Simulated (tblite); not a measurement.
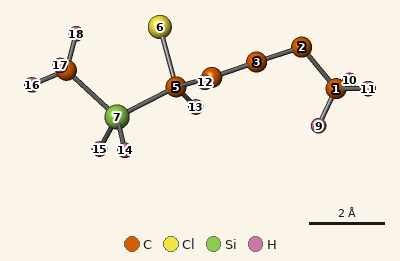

This is the input geometry for a relaxation of C₆H₁₀ClSi (multiplicity 2). A ball-and-stick model, seen face on.

Level of theory: GFN2-xTB geometry optimisation, gas phase in tblite 0.8.0.

```xyz
18

C     3.8767   -0.0124   -0.3248
C     2.9205    0.6900    0.5965
C     1.6892    0.2247    0.5590
C     0.4661   -0.2271    0.4815
C    -0.3823    0.2529   -0.5999
Cl   -0.7499    1.9632   -0.2271
Si   -2.0041   -0.6292   -0.7586
C    -3.3806    0.2707    0.1297
H     3.4074   -0.8010   -0.9225
H     4.3356    0.7484   -0.9940
H     4.6649   -0.4631    0.2922
H     0.1827   -0.9494    1.2456
H     0.2168    0.2631   -1.5265
H    -1.9072   -2.0444   -0.3307
H    -2.3680   -0.6461   -2.1814
H    -4.2536    0.3015   -0.5692
H    -3.6466   -0.2555    1.0680
H    -3.0763    1.3200    0.3469
```

> Where does the relaxation end?

After 159 geometry steps the energy has fallen by 167.6 kJ/mol. H12 moves most after the best rigid fit: 1.88 Å. By element the largest moves are H 1.88 Å, Cl 1.17 Å, C 0.99 Å, Si 0.36 Å. Some distances before and after: C2–C3 1.317 → 1.218 Å, C5–Si7 1.853 → 1.935 Å, C1–C2 1.502 → 1.442 Å, C3–C4 1.306 → 1.365 Å. Among the angles between lasting bonds that change: C1–C2–C3 114.4° → 179.1°, C5–C4–H12 126.0° → 118.5°, C8–Si7–H15 106.5° → 112.1°. Among other motions, groups turn about C4–C5 by about 55°, C5–Si7 by about 40°, Si7–C8 by about 35°.

Final geometry:

```xyz
18

C     4.0505   -0.5266    0.0134
C     2.6708   -0.1114    0.0765
C     1.5114    0.2551    0.1387
C     0.2082    0.6589    0.1899
C    -0.6094    0.8010   -1.0049
Cl   -1.3914    2.4557   -1.0694
Si   -2.0915   -0.4425   -1.0549
C    -3.0843   -0.2543    0.5469
H     4.1701   -1.3203   -0.7258
H     4.6851    0.3134   -0.2770
H     4.3810   -0.8931    0.9858
H    -0.2364    0.8831    1.1472
H    -0.0071    0.7302   -1.9099
H    -1.5023   -1.7822   -1.1671
H    -2.8860   -0.1079   -2.2380
H    -3.9977   -0.8396    0.5051
H    -2.5166   -0.5949    1.4090
H    -3.3631    0.7817    0.7191
```

The end point in the same view:

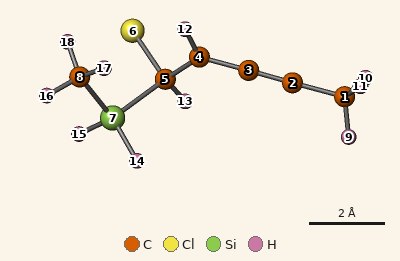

The GFN2-xTB geometry optimisation behind this (18 atoms in its input) needed 1.8 s on one thread of Intel Xeon Platinum 8488C, with a peak memory of 0.18 GiB. The host was shared with other jobs, which can slow a run.
